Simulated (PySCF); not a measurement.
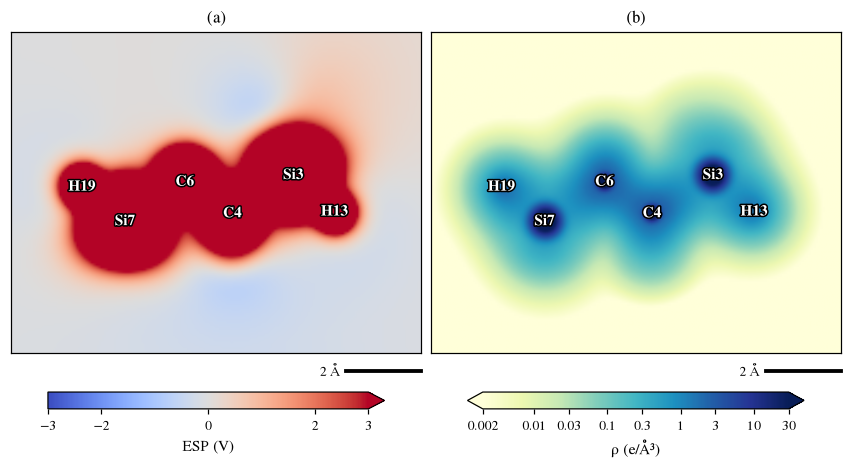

The picture shows: C₃H₁₂FNSi₂ (SMILES CN[SiH2][C@H](F)C[SiH3]). (a) molecular electrostatic potential; (b) total electron density on the plane of atoms C6, Si7 and H19.

Geometry: GFN2-xTB.

These are results of PBE0/pcSseg-1, SCF density, gas phase, non-relativistic (PySCF), not measurements.

```xyz
19

C    -2.1966    0.5156    1.3945
N    -1.9238    0.9529    0.0405
Si   -1.2595   -0.0414   -1.1906
C     0.3934   -0.7479   -0.5080
F     0.1053   -1.7266    0.4508
C     1.3075    0.2955    0.1134
Si    2.8744   -0.4587    0.8918
H    -3.2050    0.1034    1.5032
H    -1.4843   -0.2555    1.6743
H    -2.0921    1.3568    2.0839
H    -2.5698    1.6725   -0.2485
H    -0.9745    0.8744   -2.2946
H    -2.0597   -1.1952   -1.6267
H     0.9327   -1.2910   -1.2935
H     1.5706    1.0080   -0.6689
H     0.7476    0.8500    0.8676
H     3.6241   -1.1644   -0.1521
H     2.5154   -1.3795    1.9670
H     3.6844    0.6404    1.4242
```

Q: What do the fields say about this system?

A: The plane passes through Si, C and H nuclei. C–C (1.52 Å): the density is about 1.7 e/Å³ at the midpoint. C–Si (1.91 Å): ρ is about 0.91 e/Å³ halfway. Outside the dense part of the molecule the potential is most negative (−0.7 V) near F5, which lies off the plane.

The PBE0/pcSseg-1 NMR shielding run behind this (19 atoms in its input) took 38 s of wall time on one thread of Arm Neoverse V1, with a peak memory of 0.86 GiB. The host was shared, so the time is rough.
